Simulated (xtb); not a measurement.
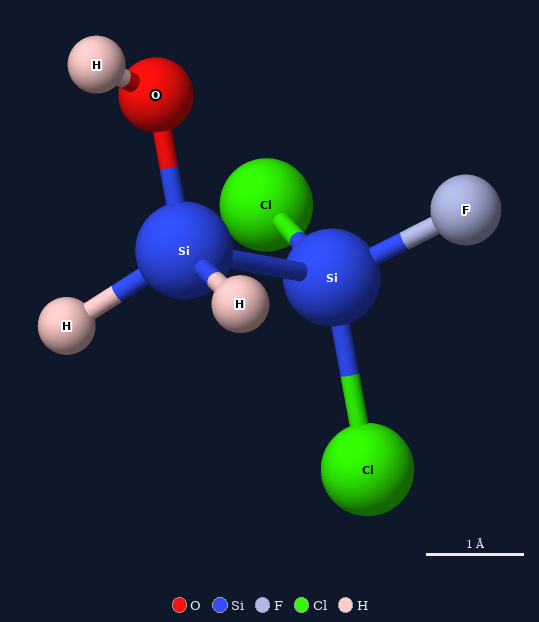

Figure 1. The starting structure (ball-and-stick view, seen at a tilt).

Geometry relaxation, with input and output: Si₂H₃Cl₂OF (part 1 of 5)

The run: geometry relaxation of Si₂H₃Cl₂OF. Method and program: GFN1-xTB (xtb 6.7.1).

The geometry comes from this level: PBE0-D4/def2-TZVP.

What the program printed:
```
* xtb version 6.7.1
   ID    Z sym.   atoms
    1    8 O      1
    2   14 Si     2, 3
    3    9 F      4
    4   17 Cl     5, 6
    5    1 H      7-9

           -------------------------------------------------
          |                Calculation Setup                |
           -------------------------------------------------

          program call               : xtb mol.xyz --ohess vtight --gfn 1
          coordinate file            : mol.xyz
          omp threads                :                     1

           -------------------------------------------------
          |                 G F N 1 - x T B                 |
           -------------------------------------------------

      * Hamiltonian:
        H0-scaling (s, p, d)           1.850000    2.250000    2.000000
        zeta-weighting                 0.000000
      * Dispersion:
        s8                             2.400000
        a1                             0.630000
        a2                             5.000000
        s9                             0.000000
      * Repulsion:
        kExp                           1.500000
        rExp                           1.000000
      * Coulomb:
        alpha                          2.000000
        third order                    atomic
        anisotropic                    false
      * Halogen bond correction:
        rad-scale                      1.300000
        damping                        0.440000

          ...................................................
          :                      SETUP                      :
          :.................................................:
          :  # basis functions                  54          :
          :  # atomic orbitals                  50          :
          :  # shells                           22          :
          :  # electrons                        38          :
          :  # halogen bonds                     2          :
          :  max. iterations                   250          :
          :  Hamiltonian                  GFN1-xTB          :
          :  restarted?                      false          :
          :  GBSA solvation                  false          :
          :  PC potential                    false          :
          :  electronic temp.          300.0000000     K    :
          :  accuracy                    1.0000000          :
          :  -> integral cutoff          0.2500000E+02      :
          :  -> integral neglect         0.1000000E-07      :
          :  -> SCF convergence          0.1000000E-05 Eh   :
          :  -> wf. convergence          0.2000000E-04 e    :
          :  Broyden damping             0.4000000          :
          :  net charge                          0          :
          :  unpaired electrons                  0          :
          ...................................................

 iter      E             dE          RMSdq      gap      omega  full diag
   1    -24.0488147 -0.240488E+02  0.701E+00    5.26       0.0  T
   2    -24.0604764 -0.116617E-01  0.400E+00    5.24       1.0  T
   3    -24.0553180  0.515847E-02  0.854E-01    5.22       1.0  T
   4    -24.0628756 -0.755763E-02  0.254E-01    5.22       1.0  T
   5    -24.0631623 -0.286692E-03  0.798E-02    5.24       1.0  T
   6    -24.0632291 -0.667889E-04  0.284E-02    5.23       1.2  T
   7    -24.0632312 -0.209666E-05  0.598E-03    5.23       5.6  T
   8    -24.0632315 -0.327826E-06  0.312E-03    5.23      10.7  T
   9    -24.0632316 -0.108556E-06  0.168E-04    5.23     198.2  T
  10    -24.0632316 -0.178542E-09  0.347E-05    5.23     960.5  T

   *** convergence criteria satisfied after 10 iterations ***

         #    Occupation            Energy/Eh            Energy/eV
      -------------------------------------------------------------
         1        2.0000           -0.9055841             -24.6422
       ...           ...                  ...                  ...
        13        2.0000           -0.4842025             -13.1758
        14        2.0000           -0.4838391             -13.1659
        15        2.0000           -0.4721400             -12.8476
        16        2.0000           -0.4669254             -12.7057
        17        2.0000           -0.4595228             -12.5043
        18        2.0000           -0.4557779             -12.4023
        19        2.0000           -0.4071202             -11.0783 (HOMO)
        20                         -0.2149756              -5.8498 (LUMO)
        21                         -0.2055011              -5.5920
        22                         -0.1575457              -4.2870
        23                         -0.1407349              -3.8296
        24                         -0.1201170              -3.2685
       ...                                ...                  ...
        50                          1.4882618              40.4977
      -------------------------------------------------------------
                  HL-Gap            0.1921446 Eh            5.2285 eV
             Fermi-level           -0.3110479 Eh           -8.4640 eV

 SCC (total)                   0 d,  0 h,  0 min,  0.014 sec
 SCC setup                      ...        0 min,  0.000 sec (  0.814%)
 Dispersion                     ...        0 min,  0.000 sec (  0.313%)
 classical contributions        ...        0 min,  0.000 sec (  0.207%)
 integral evaluation            ...        0 min,  0.004 sec ( 25.551%)
 iterations                     ...        0 min,  0.004 sec ( 28.472%)
 molecular gradient             ...        0 min,  0.006 sec ( 42.479%)
 printout                       ...        0 min,  0.000 sec (  1.987%)

         :::::::::::::::::::::::::::::::::::::::::::::::::::::
         ::                     SUMMARY                     ::
         :::::::::::::::::::::::::::::::::::::::::::::::::::::
         :: total energy             -23.972397024505 Eh    ::
         :: gradient norm              0.038241905396 Eh/a0 ::
         :: HOMO-LUMO gap              5.228520683891 eV    ::
         ::.................................................::
         :: SCC energy               -24.063231609888 Eh    ::
         :: -> electrostatic           0.049749939022 Eh    ::
         :: repulsion energy           0.095094762259 Eh    ::
         :: dispersion energy         -0.004260176876 Eh    ::
         :: halogen bond corr.         0.000000000000 Eh    ::
         :: add. restraining           0.000000000000 Eh    ::
         :: total charge              -0.000000000000 e     ::
         :::::::::::::::::::::::::::::::::::::::::::::::::::::

      -----------------------------------------------------------
     |                   =====================                   |
     |                        A N C O P T                        |
     |                   =====================                   |
     |               Approximate Normal Coordinate               |
     |                Rational Function Optimizer                |
      -----------------------------------------------------------
      -----------------------------------------------------------
     |                   =====================                   |
     |                        A N C O P T                        |
     |                   =====================                   |
     |               Approximate Normal Coordinate               |
     |                Rational Function Optimizer                |
      -----------------------------------------------------------

          ...................................................
          :                      SETUP                      :
          :.................................................:
          :   optimization level         verytight          :
          :   max. optcycles                   200          :
          :   ANC micro-cycles                  20          :
          :   degrees of freedom                21          :
          :.................................................:
          :   RF solver                   davidson          :
          :   write xtbopt.log                true          :
          :   linear?                        false          :
          :   energy convergence         0.1000000E-06 Eh   :
          :   grad. convergence          0.2000000E-03 Eh/α :
          :   maxmium RF displ.          1.0000000          :
          :   Hlow (freq-cutoff)         0.1000000E-01      :
          :   Hmax (freq-cutoff)         5.0000000          :
          :   S6 in model hess.         20.0000000          :
          ...................................................

generating ANC from exact Hessian ...
Using Lindh-Hessian (1995)
 Shifting diagonal of input Hessian by    1.0485635809800825E-002
 Lowest  eigenvalues of input Hessian
    0.010000    0.000000    0.000000    0.000000    0.000000    0.000000
    0.000000    0.011194    0.011920    0.013008    0.013583    0.017256
    0.021213    0.026289    0.036499    0.041274    0.046015    0.075955
 Highest eigenvalues
    0.359225    0.401041    0.550821    1.114493    1.674137    1.683747

........................................................................
.............................. CYCLE    1 ..............................
........................................................................

 iter      E             dE          RMSdq      gap      omega  full diag
   1    -24.0632316 -0.240632E+02  0.177E-05    5.23       0.0  T
   2    -24.0632316 -0.212452E-11  0.676E-06    5.23    4931.4  T
   3    -24.0632316 -0.333955E-12  0.339E-06    5.23    9823.4  T
     SCC iter.                  ...        0 min,  0.001 sec
     gradient                   ...        0 min,  0.006 sec
 * total energy  :   -23.9723970 Eh     change       -0.1183764E-10 Eh
   gradient norm :     0.0382417 Eh/α   predicted     0.0000000E+00 (-100.00%)
   displ. norm   :     0.3813137 α      lambda       -0.7385187E-02
   maximum displ.:     0.3142529 α      in ANC's #7, #9, #15, ...

........................................................................
.............................. CYCLE    2 ..............................
........................................................................

 iter      E             dE          RMSdq      gap      omega  full diag
   1    -24.0690401 -0.240690E+02  0.943E-02    5.34       0.0  T
   2    -24.0690894 -0.492929E-04  0.509E-02    5.35       1.0  T
   3    -24.0690923 -0.296590E-05  0.250E-02    5.35       1.3  T
   4    -24.0690999 -0.752331E-05  0.793E-03    5.35       4.2  T
   5    -24.0690999 -0.285596E-07  0.117E-03    5.35      28.5  T
   6    -24.0690999 -0.439955E-08  0.346E-04    5.35      96.3  T
   7    -24.0690999 -0.583142E-10  0.855E-05    5.35     389.8  T
   8    -24.0690999 -0.167120E-10  0.165E-05    5.35    2025.5  T
     SCC iter.                  ...        0 min,  0.003 sec
     gradient                   ...        0 min,  0.006 sec
 * total energy  :   -23.9764469 Eh     change       -0.4049888E-02 Eh
   gradient norm :     0.0249109 Eh/α   predicted    -0.4229500E-02 (   4.44%)
   displ. norm   :     0.2285011 α      lambda       -0.3136372E-02
   maximum displ.:     0.1231141 α      in ANC's #4, #3, #15, ...

........................................................................
.............................. CYCLE    3 ..............................
........................................................................

 iter      E             dE          RMSdq      gap      omega  full diag
   1    -24.0731879 -0.240732E+02  0.531E-02    5.30       0.0  T
   2    -24.0732139 -0.260323E-04  0.287E-02    5.30       1.2  T
   3    -24.0732153 -0.139546E-05  0.136E-02    5.30       2.4  T
   4    -24.0732166 -0.136057E-05  0.567E-03    5.30       5.9  T
   5    -24.0732167 -0.477770E-07  0.142E-03    5.30      23.4  T
   6    -24.0732167 -0.135207E-07  0.433E-04    5.30      77.0  T
   7    -24.0732167 -0.523709E-09  0.133E-04    5.30     251.4  T
   8    -24.0732167 -0.109992E-10  0.736E-06    5.30    4531.4  T
     SCC iter.                  ...        0 min,  0.003 sec
     gradient                   ...        0 min,  0.006 sec
 * total energy  :   -23.9785733 Eh     change       -0.2126378E-02 Eh
   gradient norm :     0.0210415 Eh/α   predicted    -0.1650065E-02 ( -22.40%)
   displ. norm   :     0.2449722 α      lambda       -0.2935695E-02
   maximum displ.:     0.1471931 α      in ANC's #15, #6, #13, ...

........................................................................
.............................. CYCLE    4 ..............................
........................................................................

 iter      E             dE          RMSdq      gap      omega  full diag
   1    -24.0740553 -0.240741E+02  0.742E-02    5.25       0.0  T
   2    -24.0740921 -0.368539E-04  0.325E-02    5.24       1.0  T
   3    -24.0740930 -0.860296E-06  0.162E-02    5.24       2.1  T
   4    -24.0740938 -0.843860E-06  0.681E-03    5.24       4.9  T
   5    -24.0740940 -0.184515E-06  0.164E-03    5.24      20.3  T
   6    -24.0740941 -0.203031E-07  0.399E-04    5.24      83.6  T
   7    -24.0740941 -0.747502E-09  0.108E-04    5.24     308.5  T
   8    -24.0740941 -0.552802E-11  0.689E-06    5.24    4835.3  T
     SCC iter.                  ...        0 min,  0.003 sec
     gradient                   ...        0 min,  0.006 sec
 * total energy  :   -23.9803092 Eh     change       -0.1735875E-02 Eh
   gradient norm :     0.0337635 Eh/α   predicted    -0.1555934E-02 ( -10.37%)
   displ. norm   :     0.2044763 α      lambda       -0.2201227E-02
   maximum displ.:     0.1088462 α      in ANC's #7, #15, #10, ...

........................................................................
.............................. CYCLE    5 ..............................
........................................................................

 iter      E             dE          RMSdq      gap      omega  full diag
   1    -24.0756873 -0.240757E+02  0.682E-02    5.19       0.0  T
   2    -24.0756952 -0.787454E-05  0.355E-02    5.18       1.0  T
   3    -24.0756947  0.497715E-06  0.138E-02    5.18       2.4  T
   4    -24.0756962 -0.150540E-05  0.392E-03    5.18       8.5  T
   5    -24.0756963 -0.108015E-06  0.117E-03    5.18      28.6  T
   6    -24.0756963 -0.199672E-08  0.462E-04    5.18      72.1  T
   7    -24.0756963 -0.257327E-09  0.844E-05    5.18     395.1  T
   8    -24.0756963 -0.180549E-10  0.122E-05    5.18    2722.0  T
     SCC iter.                  ...        0 min,  0.003 sec
     gradient                   ...        0 min,  0.006 sec
 * total energy  :   -23.9817149 Eh     change       -0.1405757E-02 Eh
   gradient norm :     0.0368214 Eh/α   predicted    -0.1146632E-02 ( -18.43%)
   displ. norm   :     0.2363519 α      lambda       -0.2931403E-02
   maximum displ.:     0.1082749 α      in ANC's #10, #2, #13, ...

........................................................................
.............................. CYCLE    6 ..............................
........................................................................
```

Run time: the xtb run behind this (9 atoms in its input) took 1.3 s (wall time) on one thread of AMD EPYC 7R13 (Zen 3). The command was `xtb mol.xyz --ohess vtight --gfn 1 > xtb.out`. The host was shared with other jobs.
